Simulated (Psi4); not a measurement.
Molecular dynamics, with input and output: C2H5NSi (part 1 of 2)

System: C2H5NSi, SMILES C[SiH2]C#N.
Method: B3LYP/6-31+G*, RKS (Psi4 1.11).

The geometry comes from this level: PBE0-D4/def2-TZVP.

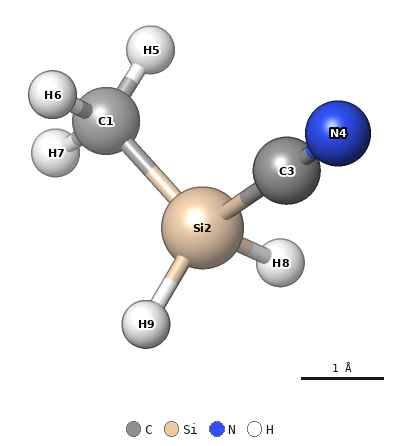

Fig. 1: The input geometry (ball-and-stick view, seen at a tilt; atoms are numbered from 1 in the order of the input). Bond lengths as drawn: C–H 1.09 Å, C–N 1.15 Å, C–Si 1.86 Å and H–Si 1.48 Å.

**The input (run.py)**
```python
import numpy as np
from ase.calculators.psi4 import Psi4
from ase import Atoms
from ase import units
from ase.md.velocitydistribution import MaxwellBoltzmannDistribution, Stationary
from ase.md.verlet import VelocityVerlet

mol = Atoms(['C', 'Si', 'C', 'N', 'H', 'H', 'H', 'H', 'H'], positions=[
    [-0.672000, 0.931100, -0.497500],
    [-0.146800, -0.554600, 0.488300],
    [1.638300, -0.910100, 0.129800],
    [2.747300, -1.112400, -0.107600],
    [-0.554100, 0.746100, -1.566800],
    [-0.072800, 1.803400, -0.229800],
    [-1.721900, 1.160400, -0.300900],
    [-0.893300, -1.779400, 0.117000],
    [-0.236400, -0.330800, 1.950300],
])
calc = Psi4(atoms=mol, method='b3lyp', basis='6-31+G*', memory='1600MB', num_threads=1, charge=0, multiplicity=1, label='psi4-calc', reference='rks')
mol.calc = calc

MaxwellBoltzmannDistribution(mol, temperature_K=600.0, rng=np.random.default_rng(480))
Stationary(mol)
dyn = VelocityVerlet(mol, 1.0 * units.fs)
def show():
    ep, ek = mol.get_potential_energy(), mol.get_kinetic_energy()
    print(f'step {dyn.nsteps:3d}  Epot {ep:14.6f}  Ekin {ek:9.6f}  Etot {ep + ek:14.6f} eV  T {mol.get_temperature():7.1f} K')
dyn.attach(show)
dyn.run(25)
```

Run on 1 thread of Intel Xeon (Granite Rapids), 64 GiB of memory available, shared host.

Command:
```bash
python run.py
```

**Log**
```
gradient() will perform analytic gradient computation.

   => Loading Basis Set <=

    Name: 6-31+G*
    Role: ORBITAL
    Keyword: BASIS

         ---------------------------------------------------------
                                   SCF
                              RKS Reference
                        1 Threads,   1525 MiB Core
         ---------------------------------------------------------

  ==> Geometry <==

    Molecular point group: c1
    Full point group: C1

    Geometry (in Angstrom), charge = 0, multiplicity = 1:

       Center              X                  Y                   Z               Mass
    ------------   -----------------  -----------------  -----------------  -----------------
         C           -1.320429819691     1.298098465442    -0.785252934354    12.000000000000
         SI          -0.767890997993    -0.090883405202     0.475877797528    27.976926534650
         C            1.119403582407    -0.455280850977     0.025820174504    12.000000000000
         N            2.197540803642    -0.810376899176    -0.252607523018    14.003074004430
         H           -1.228557991898     0.977350378283    -1.800337784080     1.007825032230
         H           -0.761583878278     2.272090902327    -0.639721096015     1.007825032230
         H           -2.346704279000     1.608323938175    -0.457666275253     1.007825032230
         H           -1.623410668999    -1.378365639656     0.388864525993     1.007825032230
         H           -0.863131564096     0.267872563206     1.850886077630     1.007825032230

  Running in c1 symmetry.

  Rotational constants: A =      0.43189  B =      0.10434  C =      0.08792 [cm^-1]
  Rotational constants: A =  12947.69992  B =   3128.01952  C =   2635.75711 [MHz]
  Nuclear repulsion =  133.108782514481504

  Charge       = 0
  Multiplicity = 1
  Electrons    = 38
  Nalpha       = 19
  Nbeta        = 19

  ==> Algorithm <==

  SCF Algorithm Type is DF.
  DIIS enabled.
  MOM disabled.
  Fractional occupation disabled.
  Guess Type is SAD.
  Energy threshold   = 1.00e-08
  Density threshold  = 1.00e-08
  Integral threshold = 1.00e-12

  ==> Primary Basis <==

  Basis Set: 6-31+G*
    Blend: 6-31+G*
    Number of shells: 44
    Number of basis functions: 90
    Number of Cartesian functions: 90
    Spherical Harmonics?: false
    Max angular momentum: 2

  ==> DFT Potential <==

   => LibXC <=

    Version 7.1.2

   => Composite Functional: B3LYP <=

    B3LYP Hyb-GGA Exchange-Correlation Functional

    Deriv               =              1
    GGA                 =           TRUE
    Meta                =          FALSE

    Exchange Hybrid     =           TRUE
    MP2 Hybrid          =          FALSE

   => Exchange Functionals <=

    0.0800   Slater exchange
    0.7200         Becke 88

   => Exact (HF) Exchange <=

    0.2000               HF

   => Correlation Functionals <=

    0.1900   Vosko, Wilk & Nusair (VWN5_RPA)
    0.8100   Lee, Yang & Parr

   => LibXC Density Thresholds  <==

    XC_HYB_GGA_XC_B3LYP:  1.00E-15

   => Molecular Quadrature <=

    Radial Scheme          =       TREUTLER
    Pruning Scheme         =           NONE
    Nuclear Scheme         =       TREUTLER

    Blocking Scheme        =         OCTREE
    BS radius alpha        =              1
    Pruning alpha          =              1
    Radial Points          =             75
    Spherical Points       =            302
    Total Points           =         196077
    Total Blocks           =           1515
    Max Points             =            255
    Max Functions          =             89
    Weights Tolerance      =       1.00E-15

   => Loading Basis Set <=

    Name: (6-31+G* AUX)
    Role: JKFIT
    Keyword: DF_BASIS_SCF

  ==> Integral Setup <==

  DFHelper Memory: AOs need 0.039 GiB; user supplied 0.697 GiB.
  SCF_SUBTYPE=INCORE selected. In-core MEM_DF algorithm will be used.
  Using in-core AOs.

  ==> MemDFJK: Density-Fitted J/K Matrices <==

    J tasked:                   Yes
    K tasked:                   Yes
    wK tasked:                   No
    Memory [MiB]:               713
    Algorithm:                 Core
    Schwarz Cutoff:           1E-12
    Mask sparsity (%):       1.1111
    Fitting Condition:        1E-10

   => Auxiliary Basis Set <=

  Basis Set: (6-31+G* AUX)
    Blend: HEAVY-AUG-CC-PVDZ-JKFIT
    Number of shells: 169
    Number of basis functions: 578
    Number of Cartesian functions: 578
    Spherical Harmonics?: false
    Max angular momentum: 3

  Cached 100.0% of DFT collocation blocks in 0.421 [GiB].

  Minimum eigenvalue in the overlap matrix is 6.8290746897E-04.
  Reciprocal condition number of the overlap matrix is 7.9831032617E-05.
    Using symmetric orthogonalization.

  ==> Pre-Iterations <==

  SCF Guess: Superposition of Atomic Densities via on-the-fly atomic UHF (no occupation information).

   -------------------------
    Irrep   Nso     Nmo
   -------------------------
     A         90      90
   -------------------------
    Total      90      90
   -------------------------

  ==> Iterations <==

                           Total Energy        Delta E     RMS |[F,P]|

   @DF-RKS iter SAD:  -422.43174401806721   -4.22432e+02   0.00000e+00
   @DF-RKS iter   1:  -423.09161949376141   -6.59875e-01   9.35307e-03 ADIIS/DIIS
   @DF-RKS iter   2:  -422.73065053597355    3.60969e-01   1.25161e-02 ADIIS/DIIS
   @DF-RKS iter   3:  -423.39092401066739   -6.60273e-01   4.28102e-03 ADIIS/DIIS
   @DF-RKS iter   4:  -423.45475549140377   -6.38315e-02   1.23351e-03 ADIIS/DIIS
   @DF-RKS iter   5:  -423.46032464376458   -5.56915e-03   1.85504e-04 ADIIS/DIIS
   @DF-RKS iter   6:  -423.46050016249558   -1.75519e-04   4.39229e-05 DIIS
   @DF-RKS iter   7:  -423.46050868212171   -8.51963e-06   1.31541e-05 DIIS
   @DF-RKS iter   8:  -423.46050939007199   -7.07950e-07   2.34685e-06 DIIS
   @DF-RKS iter   9:  -423.46050941524175   -2.51698e-08   3.31376e-07 DIIS
   @DF-RKS iter  10:  -423.46050941569393   -4.52189e-10   6.81653e-08 DIIS
   @DF-RKS iter  11:  -423.46050941571440   -2.04636e-11   9.43397e-09 DIIS
  Energy and wave function converged.

  ==> Post-Iterations <==

   Electrons on quadrature grid:
      Ntotal   =   37.9999887230 ; deviation = -1.128e-05

    Orbital Energies [Eh]
    ---------------------

    Doubly Occupied:

       1A    -66.192463     2A    -14.353150     3A    -10.226755
       4A    -10.212279     5A     -5.336406     6A     -3.696836
       7A     -3.694663     8A     -3.693699     9A     -0.904729
      10A     -0.722831    11A     -0.582649    12A     -0.468099
      13A     -0.444587    14A     -0.411788    15A     -0.378112
      16A     -0.369886    17A     -0.359316    18A     -0.340877
      19A     -0.334719

    Virtual:

      20A     -0.036991    21A     -0.021827    22A     -0.001287
      23A      0.004622    24A      0.014301    25A      0.029981
      26A      0.037149    27A      0.048982    28A      0.066120
      29A      0.070146    30A      0.079110    31A      0.086094
      32A      0.096240    33A      0.102622    34A      0.111119
      35A      0.125233    36A      0.144968    37A      0.157619
      38A      0.184854    39A      0.203726    40A      0.218876
      41A      0.238673    42A      0.243142    43A      0.286229
      44A      0.307130    45A      0.324608    46A      0.330061
      47A      0.380244    48A      0.422129    49A      0.522733
      50A      0.531056    51A      0.625913    52A      0.649186
      53A      0.667705    54A      0.737167    55A      0.747774
      56A      0.750862    57A      0.765894    58A      0.782436
      59A      0.834097    60A      0.908177    61A      0.916115
      62A      0.971521    63A      0.986394    64A      1.000217
      65A      1.041091    66A      1.056375    67A      1.094210
      68A      1.162081    69A      1.194675    70A      1.286265
      71A      1.524375    72A      1.529388    73A      1.541053
      74A      1.569069    75A      1.618079    76A      1.692141
      77A      1.715879    78A      1.955237    79A      1.956367
      80A      2.104085    81A      2.209774    82A      2.252207
      83A      2.536748    84A      2.591461    85A      2.599117
      86A      2.956186    87A      3.081814    88A      4.046435
      89A      4.184540    90A      4.232504

    Final Occupation by Irrep:
              A
    DOCC [    19 ]
    NA   [    19 ]
    NB   [    19 ]

  @DF-RKS Final Energy:  -423.46050941571440

   => Energetics <=

    Nuclear Repulsion Energy =            133.1087825144815042
    One-Electron Energy =                -844.3545172328574608
    Two-Electron Energy =                 320.3832790932432886
    DFT Exchange-Correlation Energy =     -32.5980537905817371
    Empirical Dispersion Energy =           0.0000000000000000
    VV10 Nonlocal Energy =                  0.0000000000000000
    Total Energy =                       -423.4605094157143981

Computation Completed

Properties will be evaluated at   0.000000,   0.000000,   0.000000 [a0]

Properties computed using the SCF density matrix

 Multipole Moments:

 ------------------------------------------------------------------------------------
     Multipole            Electronic (a.u.)      Nuclear  (a.u.)        Total (a.u.)
 ------------------------------------------------------------------------------------

 L = 1.  Multiply by 2.5417464519 to convert [e a0] to [Debye]
 Dipole X            :          4.8368518           -6.4198421           -1.5829904
 Dipole Y            :         -2.8728466            3.5133256            0.6404791
 Dipole Z            :          0.8226065           -0.6057226            0.2168839
 Magnitude           :                                                    1.7213688

 ------------------------------------------------------------------------------------

	total time  =          4 seconds =       0.07 minutes

         ------------------------------------------------------------
                                   SCF GRAD
         ------------------------------------------------------------

  ==> Geometry <==

    Molecular point group: c1
    Full point group: C1

    Geometry (in Angstrom), charge = 0, multiplicity = 1:

       Center              X                  Y                   Z               Mass
    ------------   -----------------  -----------------  -----------------  -----------------
         C           -1.320429819691     1.298098465442    -0.785252934354    12.000000000000
         SI          -0.767890997993    -0.090883405202     0.475877797528    27.976926534650
         C            1.119403582407    -0.455280850977     0.025820174504    12.000000000000
         N            2.197540803642    -0.810376899176    -0.252607523018    14.003074004430
         H           -1.228557991898     0.977350378283    -1.800337784080     1.007825032230
         H           -0.761583878278     2.272090902327    -0.639721096015     1.007825032230
         H           -2.346704279000     1.608323938175    -0.457666275253     1.007825032230
         H           -1.623410668999    -1.378365639656     0.388864525993     1.007825032230
         H           -0.863131564096     0.267872563206     1.850886077630     1.007825032230

  Nuclear repulsion =  133.108782514481504

  ==> Basis Set <==

  Basis Set: 6-31+G*
    Blend: 6-31+G*
    Number of shells: 44
    Number of basis functions: 90
    Number of Cartesian functions: 90
    Spherical Harmonics?: false
    Max angular momentum: 2

  ==> DFJKGrad: Density-Fitted SCF Gradients <==

    Gradient:                    1
    J tasked:                  Yes
    K tasked:                  Yes
    wK tasked:                  No
    Integrals threads:           1
    Memory [MiB]:             1144
    Schwarz Cutoff:          1E-12
    Fitting Condition:       1E-10

   => Auxiliary Basis Set <=

  Basis Set: (6-31+G* AUX)
    Blend: HEAVY-AUG-CC-PVDZ-JKFIT
    Number of shells: 169
    Number of basis functions: 578
    Number of Cartesian functions: 578
    Spherical Harmonics?: false
    Max angular momentum: 3

  ==> DFT Potential <==

   => LibXC <=

    Version 7.1.2

   => Composite Functional: B3LYP <=

    B3LYP Hyb-GGA Exchange-Correlation Functional

    Deriv               =              1
    GGA                 =           TRUE
    Meta                =          FALSE

    Exchange Hybrid     =           TRUE
    MP2 Hybrid          =          FALSE

   => Exchange Functionals <=

    0.0800   Slater exchange
    0.7200         Becke 88

   => Exact (HF) Exchange <=

    0.2000               HF

   => Correlation Functionals <=

    0.1900   Vosko, Wilk & Nusair (VWN5_RPA)
    0.8100   Lee, Yang & Parr

   => LibXC Density Thresholds  <==

    XC_HYB_GGA_XC_B3LYP:  1.00E-15

   => Molecular Quadrature <=

    Radial Scheme          =       TREUTLER
    Pruning Scheme         =           NONE
    Nuclear Scheme         =       TREUTLER

    Blocking Scheme        =         OCTREE
    BS radius alpha        =              1
    Pruning alpha          =              1
    Radial Points          =             75
    Spherical Points       =            302
    Total Points           =         196077
    Total Blocks           =           1515
    Max Points             =            255
    Max Functions          =             89
    Weights Tolerance      =       1.00E-15

  -Total Gradient:
     Atom            X                  Y                   Z
    ------   -----------------  -----------------  -----------------
       1        0.000518766830    -0.019828556766    -0.051611592467
       2       -0.011758705822     0.007668763191     0.043934279682
       3        0.022328032273     0.007176987050    -0.008521035596
       4        0.008224309711    -0.006352471013    -0.001745758699
       5        0.005289619214     0.003883680117     0.015601213929
       6        0.000450946696     0.022526740973     0.003417742852
       7       -0.006489940116     0.010827819971     0.015250554698
       8       -0.015357965971    -0.015187748962     0.005191949861
       9       -0.003261150821    -0.010705614591    -0.021546691570

	total time  =          1 seconds =       0.02 minutes
```

**Standard output**
```
step   0  Epot  -11523.334840  Ekin  0.877242  Etot  -11522.457598 eV  T   754.1 K
step   1  Epot  -11523.280923  Ekin  0.826507  Etot  -11522.454416 eV  T   710.5 K
step   2  Epot  -11523.159077  Ekin  0.709842  Etot  -11522.449235 eV  T   610.2 K
step   3  Epot  -11523.043388  Ekin  0.595382  Etot  -11522.448007 eV  T   511.8 K
step   4  Epot  -11522.956134  Ekin  0.507097  Etot  -11522.449037 eV  T   435.9 K
step   5  Epot  -11522.884891  Ekin  0.435926  Etot  -11522.448964 eV  T   374.7 K
step   6  Epot  -11522.829627  Ekin  0.381554  Etot  -11522.448072 eV  T   328.0 K
step   7  Epot  -11522.803345  Ekin  0.355792  Etot  -11522.447553 eV  T   305.8 K
step   8  Epot  -11522.813797  Ekin  0.365374  Etot  -11522.448423 eV  T   314.1 K
step   9  Epot  -11522.847559  Ekin  0.396806  Etot  -11522.450754 eV  T   341.1 K
step  10  Epot  -11522.870737  Ekin  0.418220  Etot  -11522.452517 eV  T   359.5 K
step  11  Epot  -11522.859811  Ekin  0.408544  Etot  -11522.451267 eV  T   351.2 K
step  12  Epot  -11522.835150  Ekin  0.386853  Etot  -11522.448297 eV  T   332.5 K
step  13  Epot  -11522.838585  Ekin  0.389912  Etot  -11522.448673 eV  T   335.2 K
step  14  Epot  -11522.865089  Ekin  0.413193  Etot  -11522.451896 eV  T   355.2 K
step  15  Epot  -11522.869071  Ekin  0.416497  Etot  -11522.452574 eV  T   358.0 K
step  16  Epot  -11522.837278  Ekin  0.387245  Etot  -11522.450033 eV  T   332.9 K
step  17  Epot  -11522.805075  Ekin  0.358195  Etot  -11522.446880 eV  T   307.9 K
step  18  Epot  -11522.819957  Ekin  0.374451  Etot  -11522.445506 eV  T   321.9 K
step  19  Epot  -11522.902295  Ekin  0.454850  Etot  -11522.447445 eV  T   391.0 K
step  20  Epot  -11523.021958  Ekin  0.569926  Etot  -11522.452032 eV  T   489.9 K
step  21  Epot  -11523.110840  Ekin  0.655003  Etot  -11522.455837 eV  T   563.0 K
step  22  Epot  -11523.116243  Ekin  0.661279  Etot  -11522.454964 eV  T   568.4 K
step  23  Epot  -11523.055414  Ekin  0.604841  Etot  -11522.450573 eV  T   519.9 K
step  24  Epot  -11522.992415  Ekin  0.543004  Etot  -11522.449411 eV  T   466.8 K
step  25  Epot  -11522.947388  Ekin  0.496233  Etot  -11522.451155 eV  T   426.6 K
```

**Trajectory as extended XYZ (Å, eV, eV/Å), 23 of the 26 frames kept, from step=0 to step=25**
```
9
Properties=species:S:1:pos:R:3:forces:R:3 step=0 energy=-11523.33493
C    -0.6720    0.9311   -0.4975   -0.0532   0.1090  -0.0659
Si   -0.1468   -0.5546    0.4883   -0.0643  -0.2466   0.2204
C     1.6383   -0.9101    0.1298   -1.2230   0.2118   0.2701
N     2.7473   -1.1124   -0.1076    1.4494  -0.2695  -0.3062
H    -0.5541    0.7461   -1.5668   -0.0018   0.0165  -0.1380
H    -0.0728    1.8034   -0.2298    0.0488   0.1286   0.0050
H    -1.7219    1.1604   -0.3009   -0.1262   0.0607  -0.0026
H    -0.8933   -1.7794    0.1170   -0.0144  -0.0084   0.0067
H    -0.2364   -0.3308    1.9503   -0.0124  -0.0040   0.0107
```

The Psi4 run behind this (9 atoms in its input) took 2.3 min (wall time) on one thread of Intel Xeon 6975P-C (Granite Rapids). The machine was shared with other jobs, which can slow a run.
